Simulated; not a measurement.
# CuH2S2: one change and its effect

System: CuH2S2 (Cu(SH)2), multiplicity 2.
Method of run A: UKS r2SCAN-D4/def2-TZVP.

The geometry comes from this level: PBE0-D4/def2-TZVP. Text and figures count atoms from 1; the logs count them from 0 in places.

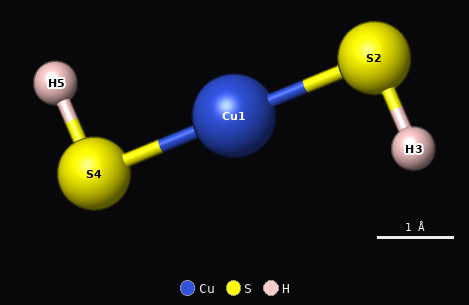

Figure 1. The input geometry (ball-and-stick view, seen at a tilt; atoms are numbered from 1 in the order of the input). Sticks mark near contacts.

**Input, run A**
```yaml
crystal:
  periodic: [false, false, false]
  atoms:
    - {symbol: Cu, position_ang: [0.002208, -0.005284, 0.000078]}
    - {symbol: S, position_ang: [-0.071062, 0.017152, 2.114124]}
    - {symbol: H, position_ang: [1.168873, 0.515471, 2.277491]}
    - {symbol: S, position_ang: [0.072836, -0.021819, -2.114113]}
    - {symbol: H, position_ang: [-1.172855, -0.505520, -2.277580]}
basis:
  gaussian: {orbitals: def2-TZVP, initial_orbitals: start.molden}
magnetization: {spin_polarized: true, initial_magnetization: 1}
hamiltonian: {xc: r2scan, dispersion: d4}
scf: {omitted_lower_state_checks: [starts]}
output: {orbitals: {seedname: orbitals}}
```

Launched with:
```bash
dft run in.yaml --threads 4 --pin off --events-out ev --progress --plain --max-ram 3916MiB
```

Hardware: 4 threads of Arm Neoverse V1, 23 GiB of memory available, shared host.

**Output (run A)**
```
Functional definition: r2SCAN
  parameter k0 = 0.174
  parameter k1 = 0.065
  parameter a1 = 4.9479
  exchange = r2scan_x(k0 = k0, k1 = k1, a1 = a1)
  correlation = r2scan_c
these checks for a lower state are left out or cut short: starts
1063 factors; their error is unknown
mean field evaluation 1: about -66344.7513 eV, gradient 6.3e0 eV
mean field evaluation 2: about -66344.8061 eV, gradient 1.2e-1 eV
mean field evaluation 4: about -66344.7683 eV, gradient 1.2e-3 eV
mean field -66344.76834782 eV, -2438.1252666831 hartree, gradient 1.4e-5 eV, S^2 0.755472; 0 other end points of the search recorded, 0 dependent functions left out
reference -66344.76836326 eV, -2438.1252672508 hartree; 32, 31 occupied and 99, 100 virtual orbitals, 1063 factors
Total energy: -66344.79377492 eV, -2438.1262011121 hartree
Checks for a lower state left out: starts
```

The input of run B differs as follows (lines with − go, lines with + come):
```diff
-  gaussian: {orbitals: def2-TZVP, initial_orbitals: start.molden}
+  gaussian: {orbitals: def2-TZVPD, initial_orbitals: start.molden}
```

How does run B compare with run A?

The total energy of run B is 1.6 kcal/mol lower, which measures the change of settings and not a stability. The HOMO goes from −6.60 to −6.65 eV. The LUMO goes from −5.49 to −5.54 eV. The basis functions go from 131 to 158.

**Output (run B)**
```
Functional definition: r2SCAN
  parameter k0 = 0.174
  parameter k1 = 0.065
  parameter a1 = 4.9479
  exchange = r2scan_x(k0 = k0, k1 = k1, a1 = a1)
  correlation = r2scan_c
these checks for a lower state are left out or cut short: starts
1157 factors; their error is unknown
mean field evaluation 1: about -66344.7382 eV, gradient 9.1e0 eV
mean field evaluation 2: about -66344.8622 eV, gradient 2.4e-1 eV
mean field evaluation 4: about -66344.8383 eV, gradient 8.8e-2 eV
mean field evaluation 8: about -66344.8383 eV, gradient 2.3e-5 eV
mean field -66344.83832582 eV, -2438.1278383273 hartree, gradient 2.3e-5 eV, S^2 0.756161; 0 other end points of the search recorded, 0 dependent functions left out
reference -66344.83835468 eV, -2438.1278393880 hartree; 32, 31 occupied and 126, 127 virtual orbitals, 1157 factors
Total energy: -66344.86376634 eV, -2438.1287732493 hartree
Checks for a lower state left out: starts
```

**The two runs side by side**

```tsv
quantity	run A	run B
outcome	converged	converged
total energy (hartree)	−2438.126201	−2438.128773
HOMO (eV)	−6.60	−6.65
LUMO (eV)	−5.49	−5.54
⟨S²⟩	0.755	0.756
basis functions	131	158
wall time (shared host)	5.5 s	7.5 s
```
